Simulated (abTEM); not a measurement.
# High-resolution microscope picture of Sr₃SnO along [001]

Sr₃SnO (space group Pm3̄m, No. 221), a = 5.181 Å. Simulated picture (abTEM, multislice) for a parallel beam of 200 keV electrons through 21 Å of crystal, with a spherical aberration of 2.0 µm and a 35 mrad aperture. Underfocus counts as positive. On the right, the intensity at the marked columns in five pictures at separate settings of the focus.

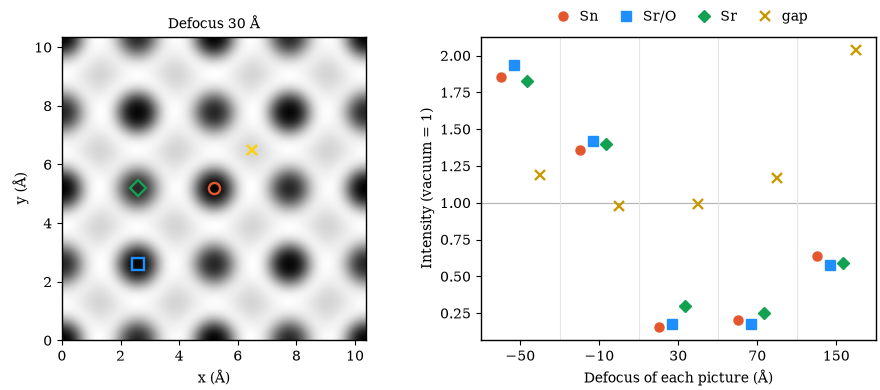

The Sr/O column is dark at a defocus of 70 Å (0.17 of the vacuum level) and bright at −50 Å (1.94). Whether atoms look dark or bright is a matter of focus, which is why such pictures are read beside a simulation. In the picture shown, the darkest of these places is the Sn column (0.16) and the brightest the gap (0.99).

Run time: 6.9 s on 1 thread of Arm Neoverse N1, shared host (abTEM, HRTEM image, Sr3SnO).
